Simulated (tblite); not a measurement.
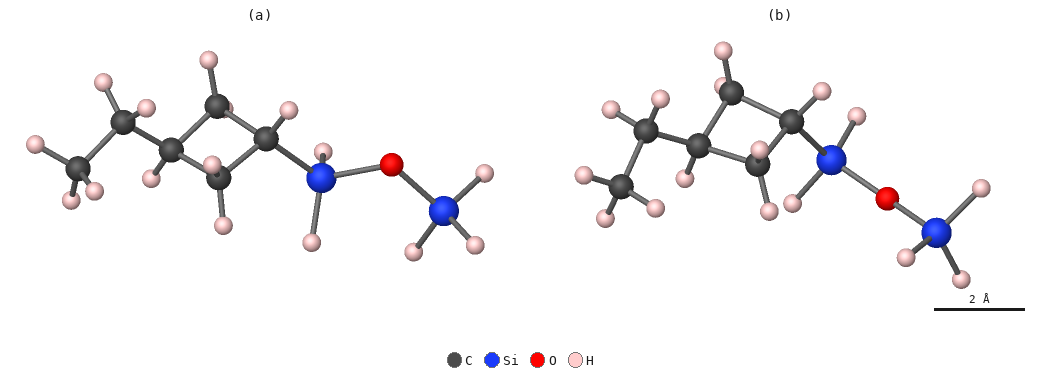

The structure of C$_{6}$H$_{16}$OSi$_{2}$ before (left) and after (right) a relaxation, at one scale.

Style: ball-and-stick. Shown at a tilt.

Method: tblite 0.8.0, GFN2-xTB geometry optimisation, gas phase. 

Q: Summarise the run.

A: Over 203 geometry steps the energy falls by 109.4 kJ/mol. An H atom moves most after the best rigid fit: 2.18 Å. Largest moves by element: H 2.18 Å, O 1.32 Å, Si 1.04 Å, C 0.71 Å. Among the contacts that change: Si–Si 2.835 → 3.214 Å, O–Si 1.727 → 1.620 Å, C–H 1.138 → 1.093 Å, C–C 1.501 → 1.542 Å. Bond angles that change, for instance: Si–O–Si 110.8° → 166.3°, C–C–C 108.7° → 117.3°, C–C–H 103.2° → 109.5°. Among other motions, torsion angles change about C–Si by about 50°, C–C by about 30°.

Timing: the GFN2-xTB geometry optimisation behind this (25 atoms in its input) took 3.4 s (wall time) on one thread of Arm Neoverse N1, with a peak memory of 0.18 GiB. The host was shared with other jobs.
